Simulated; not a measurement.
SrCaF4: dielectric-response calculation

The run: dielectric-response calculation of SrCaF4 (6 atoms in the cell). Method and program: DFT, r2SCAN, plane waves, PAW, no spin polarisation.

The structure was built on a prototype by a generator; it need not be a known phase. The geometry comes from this level: r2SCAN.

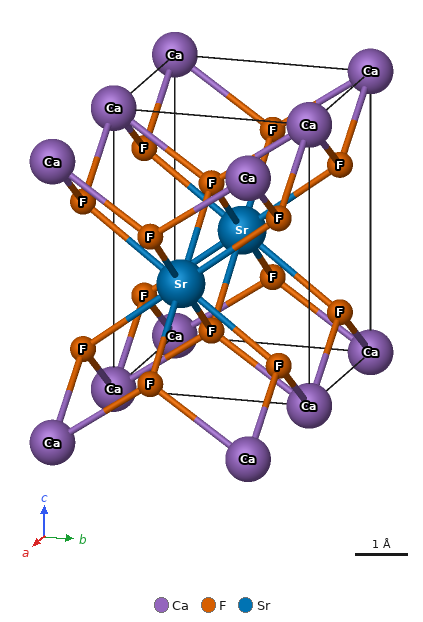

Figure 1. The structure as given in the input (ball-and-stick view of the cell of the calculation, repeated 2 × 1 × 1, seen slightly off an axis).

**Input file**
```yaml
crystal:
  lattice:
    - [3.9633071128, 0.0, 0.0]
    - [0.0, 3.9633071128, 0.0]
    - [0.0, 0.0, 5.6465214237]
  atoms:
    - { symbol: Ca, position: [0.0, 0.0, 0.0] }
    - { symbol: F, position: [0.0, 0.5, 0.7624124393] }
    - { symbol: F, position: [0.0, 0.5, 0.2375875607] }
    - { symbol: Sr, position: [0.5, 0.5, 0.5] }
    - { symbol: F, position: [0.5, 0.0, 0.2375875607] }
    - { symbol: F, position: [0.5, 0.0, 0.7624124393] }
kpoints:
  mp_grid: { grid: [6, 6, 4] }
hamiltonian:
  xc: r2scan
scf:
  occupations: { method: fixed }
dielectric: {}
```

**What the program printed**
```
Engine: dft, x86_64-unknown-linux-gnu
Pseudopotentials: kind: paw
Pseudopotential: Ca, paw, valence charge 10, recommended cutoff 500 eV (meta_gga), Ca.paw
Pseudopotential: F, paw, valence charge 7, recommended cutoff 500 eV (meta_gga), F.paw
Pseudopotential: Sr, paw, valence charge 10, recommended cutoff 500 eV (meta_gga), Sr.paw
Functional definition: r2SCAN
  parameter k0 = 0.174
  parameter k1 = 0.065
  parameter a1 = 4.9479
  exchange = r2scan_x(k0 = k0, k1 = k1, a1 = a1)
  correlation = r2scan_c
Crystal: 6 atoms, lattice volume = 88.694 Å³
Basis set: ecut = 500 eV, 2245 PW (Γ), exchange–correlation on 120×120×180 points (64 copies of the dense FFT grid, shifted against one another)
Bands: 30, of which v1, the nominal top of the filled ones, is band 24 counted from 1 (23 counted from 0)
Symmetry: 16 space group operations
k-points: 56 of 144 (irreducible under 2 space group operations, time reversal used)
Non-local potential: Ca, projectors of the file, l = 0: 3, l = 1: 2, l = 2: 2
Non-local potential: F, projectors of the file, l = 0: 2, l = 1: 2, l = 2: 1
Non-local potential: Sr, projectors of the file, l = 0: 3, l = 1: 2, l = 2: 2
PAW form: soft (Blöchl's): semilocal exchange-correlation on the pseudo side does not see the compensation charge
PAW frozen core: Ca, regenerated for the run's functional (the file was generated under x = pbe(κ = 0.804, μ = 0.2195149727645171), c = pbe(β = 0.06672455060314922))
PAW frozen core: F, regenerated for the run's functional (the file was generated under x = pbe(κ = 0.804, μ = 0.2195149727645171), c = pbe(β = 0.06672455060314922))
PAW frozen core: Sr, regenerated for the run's functional (the file was generated under x = pbe(κ = 0.804, μ = 0.2195149727645171), c = pbe(β = 0.06672455060314922))
PAW one-centre angular grid: Ca, 302 points (default); XC on 160 Gauss nodes
PAW one-centre angular grid: F, 302 points (default); XC on 160 Gauss nodes
PAW one-centre angular grid: Sr, 302 points (default); XC on 160 Gauss nodes
Initial density: superposition of atomic densities (neutral atoms: chi_scale 0, normalization atom), corrected by the library's trained network
Initial wavefunctions: pseudopotential atomic-orbital guess
Functional: x = r2scan, c = r2scan; τ floored in thin density (d = 2e-4 eV/Å³)
SCF iter   1: F=—  HF=-8629.424233 eV  |F-HF|=—  |Δ(HF+E_count)|=         —  Δρ=8.92e-3  dr2=6.79e-2  dr2_τ=1.38e-1  ethr=1.77e-3  ⟨swp⟩=5.5  Hψ=7252  notcnv=0  defer=205
preconditioner: auto → Resta (q_TF=auto, 2.463 Å⁻¹)  ε∞=2.9  [insulator: Δε(μ)=7.902 eV  Ē_g=18.910 eV  n_scr=20 (ndim 8)  ℏωp=26.2 eV  f_vac=0.119  ε∞_Penn≈2.9]
SCF iter   2: F=—  HF=-8629.577475 eV  |F-HF|=—  |Δ(HF+E_count)|=   1.53e-1  Δρ=3.94e-3  dr2=6.31e-3  dr2_τ=1.55e-3  ethr=1.41e-4  ⟨swp⟩=3.1  Hψ=3631  notcnv=0  defer=223
SCF iter   3: F=—  HF=-8629.576619 eV  |F-HF|=—  |Δ(HF+E_count)|=   8.56e-4  Δρ=1.56e-3  dr2=1.33e-3  dr2_τ=1.90e-4  ethr=1.31e-5  ⟨swp⟩=3.3  Hψ=2986  notcnv=0  defer=224
SCF iter   4: F=—  HF=-8629.576289 eV  |F-HF|=—  |Δ(HF+E_count)|=   3.30e-4  Δρ=2.90e-4  dr2=3.50e-5  dr2_τ=7.41e-6  ethr=2.78e-6  ⟨swp⟩=3.1  Hψ=2790  notcnv=0  defer=224
SCF iter   5: F=—  HF=-8629.576300 eV  |F-HF|=—  |Δ(HF+E_count)|=   1.14e-5  Δρ=3.60e-5  dr2=8.71e-7  dr2_τ=1.99e-7  ethr=7.29e-8  ⟨swp⟩=2.1  Hψ=2835  notcnv=0  defer=224
SCF iter   6: F=—  HF=-8629.576339 eV  |F-HF|=—  |Δ(HF+E_count)|=   3.85e-5  Δρ=7.40e-6  dr2=4.47e-8  dr2_τ=6.68e-9  ethr=1.82e-9  ⟨swp⟩=2.0  Hψ=3021  notcnv=0  defer=202
SCF iter   7: F=—  HF=-8629.576339 eV  |F-HF|=—  |Δ(HF+E_count)|=   2.12e-8  Δρ=1.15e-6  dr2=1.49e-9  dr2_τ=4.82e-11  ethr=9.32e-11  ⟨swp⟩=2.0  Hψ=2325  notcnv=0  defer=202
SCF iter   8: F=-8629.576339 eV  HF=-8629.576339 eV  |F-HF|=4.37e-11  |Δ(HF+E_count)|=  4.73e-10  Δρ=2.31e-7  dr2=5.57e-11  dr2_τ=5.32e-12  ethr=1.00e-12  ⟨swp⟩=13.6  Hψ=10083  notcnv=0
SCF 1 converged in 8 iterations: F = -8629.576339 eV  dr2 = 5.57e-11
  greatest PAW one-centre occupation: 0.995 electrons in one spin orbital (limit 2), on the Ca atom at site 0 (counted from 0), in its partial waves of l = 0
```

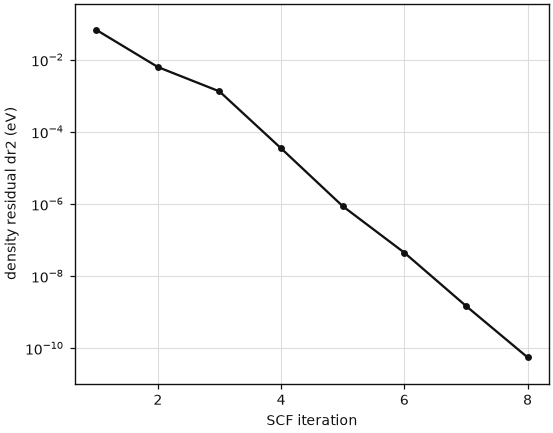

Figure 2. Convergence of the self-consistent field: density residual dr2 against the SCF iteration. The residual falls at every step.

```
the response reads at least the filled bands of the reference SCF and the lowest empty band at each k-point, and that SCF's band table does not vouch for those bands. The notice of the band table in this run's record says why
DFPT response loops at Γ: preconditioner auto → none (the input reference at scf.mixing.eps_inf says where Resta's filter doesn't serve); β = 0.50; Broyden in place of MSR1
SCF converged after 8 iterations
Free energy (F): -8629.576339 eV
Harris-Foulkes:  -8629.576339 eV  (|F-HF|=4.37e-11)
Internal energy: -8629.576339 eV  (E = F + TS)
E sigma→0 (E₀):  -8629.576339 eV
Fermi energy:    2.764820 eV
--- Per-component energies (eV) ---
  E_band       = -370.345291
  E_kinetic    = 1361.786393
  E_local      = -3605.294903  (includes V_loc(G=0)·N_el)
  E_nonlocal   = 555.588733
  E_hartree    = 1242.734803
  E_xc         = -621.962229
  E_vxc        = -843.125774  (∫ρ·V_xc dr)
  E_paw        = -4391.584232  (= ΣΔE_a)
  E_vpaw       = -380.492236  (= ΣTr[D̂ρ^β])
  E_aug_tail   = 0.004378  (compensation charges beyond the density's cutoff)
  E_vtau       = 55.718603  (kinetic-family band-sum trace: ∫τ·v_τ [+ j·A + Jᵃ·Aᵃ] dr)
  E_ewald      = -3170.357013
  E_core_change = -0.492268  (= ΣΔE_core)
  E_smearing   = -0.000000  (= −TS)
  E_closure    = -0.000000  (closes the sum)
  Σ components = -8629.576339   (vs F -8629.576339, Δ=0.00e0)
--- Band table (eV; the first three rows and the last of 56) ---
  k-point 0: bands = ["-34.5902", "-28.0251", "-18.2555", "-18.0491", "-17.7386", "-17.4900", "-14.7054", "-14.7054", "-14.4489", "-9.4688", "-9.4688", "-9.1114", "0.3893", "0.8317", "0.8363", "0.8363", "1.4311", "1.4311", "2.4298", "2.4298", "2.5622", "2.5622", "2.5625", "2.7236", "10.3686", "11.5992", "12.8831", "13.0424", "13.3957", "14.5279"]
  k-point 1: bands = ["-34.5902", "-28.0251", "-18.2289", "-18.0796", "-17.7077", "-17.5230", "-14.7052", "-14.7052", "-14.4417", "-9.4694", "-9.4694", "-9.1208", "0.6508", "0.8863", "0.8863", "1.0673", "1.3194", "1.3194", "2.1897", "2.4128", "2.4656", "2.4656", "2.5973", "2.5973", "10.8154", "11.8459", "12.9110", "12.9463", "13.7015", "14.5271"]
  k-point 2: bands = ["-34.5901", "-28.0252", "-18.1791", "-18.1333", "-17.6567", "-17.5759", "-14.7049", "-14.7049", "-14.4345", "-9.4700", "-9.4700", "-9.1301", "0.9752", "0.9752", "1.1754", "1.1754", "1.1948", "1.5408", "1.5563", "1.8514", "2.4913", "2.4913", "2.6358", "2.6358", "11.4511", "12.2052", "12.7704", "13.0178", "13.7225", "14.1178"]
  k-point 55: bands = ["-34.5739", "-27.9638", "-18.1186", "-18.1186", "-17.9069", "-17.9069", "-14.7842", "-14.4004", "-14.4004", "-9.5631", "-9.3341", "-9.3341", "0.6311", "0.8321", "0.9303", "1.2338", "1.6039", "1.6039", "2.2246", "2.2246", "2.4275", "2.5886", "2.6546", "2.6612", "11.5296", "11.9564", "12.9970", "13.4047", "13.4047", "14.4205"]
--- Dielectric response (ions clamped): 2 representative field directions + reference, on 56 of 144 k-points (Σ response iterations 16) ---
  k mesh reduced under 2 symmetry operations, with k and −k counted as one. Each operation leaves every solved perturbation unchanged. A smaller set is not considered because the run solves the response to a homogeneous field
  ε∞ (high-frequency dielectric tensor):
        2.176019    -0.000000     0.000000
        0.000000     2.176019     0.000000
        0.000000     0.000000     2.182792
  Born effective charges Z* (e; rows j = field, columns β = displacement):
    site 0:
         2.37233   -0.00000    0.00000
         0.00000    2.37233   -0.00000
        -0.00000   -0.00000    2.32837
    site 1:
        -1.18768    0.00000    0.00000
         0.00000   -1.17885   -0.00000
        -0.00000   -0.00000   -1.19300
    site 2:
        -1.18768    0.00000    0.00000
        -0.00000   -1.17885    0.00000
         0.00000   -0.00000   -1.19300
    site 3:
         2.36073    0.00000    0.00000
         0.00000    2.36073   -0.00000
        -0.00000   -0.00000    2.44362
    site 4:
        -1.17885   -0.00000   -0.00000
         0.00000   -1.18768    0.00000
        -0.00000    0.00000   -1.19300
    site 5:
        -1.17885   -0.00000    0.00000
         0.00000   -1.18768   -0.00000
         0.00000    0.00000   -1.19300
  Z* charge neutrality: 1.714e-3 e pre-enforcement
  k-mesh period / interband length: 22.6 Å / 0.87 Å = 25.89 at k = (0.0000, 0.0000, 0.0000), direct gap 7.645 eV — 14 or more, which is no proof of convergence
```

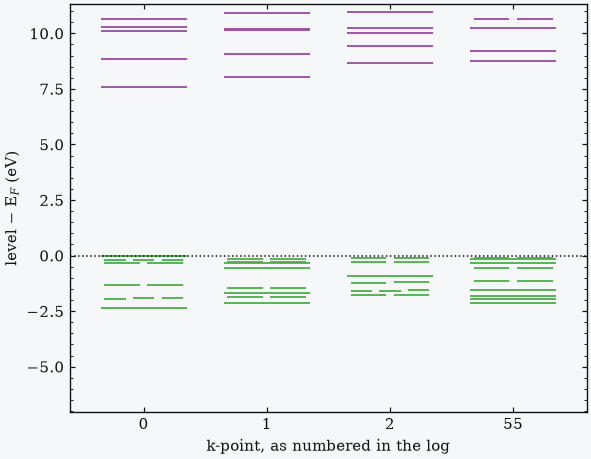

Figure 3. Kohn–Sham levels near the Fermi level (dotted) at the few k-points that the log prints; levels within 0.02 eV of each other stand side by side. Among these points the highest filled and lowest empty levels are 7.65 eV apart; the gap on the full mesh, 7.60 eV, has an edge at a point that isn't printed.

**Summary**

```csv
quantity,value
outcome,converged
space group (tolerance 0.01 Å),P4/mmm (123)
electrons treated,48
free energy,−8629.5763 eV
Fermi energy,2.765 eV
gap on the k-point mesh,7.60 eV
"ε∞ (xx, yy, zz)","2.18, 2.18, 2.18"
Born charges (mean of the diagonal),Sr4 (2.39 e); Ca1 (2.36 e); all 4 F atoms (−1.19 e)
hardware,"1 × NVIDIA H100 80GB HBM3, 2 threads of AMD EPYC (Zen 3), 264 GiB of memory available, shared host"
wall time,35 s (CPU time 61 s)
peak memory,2.1 GiB
```
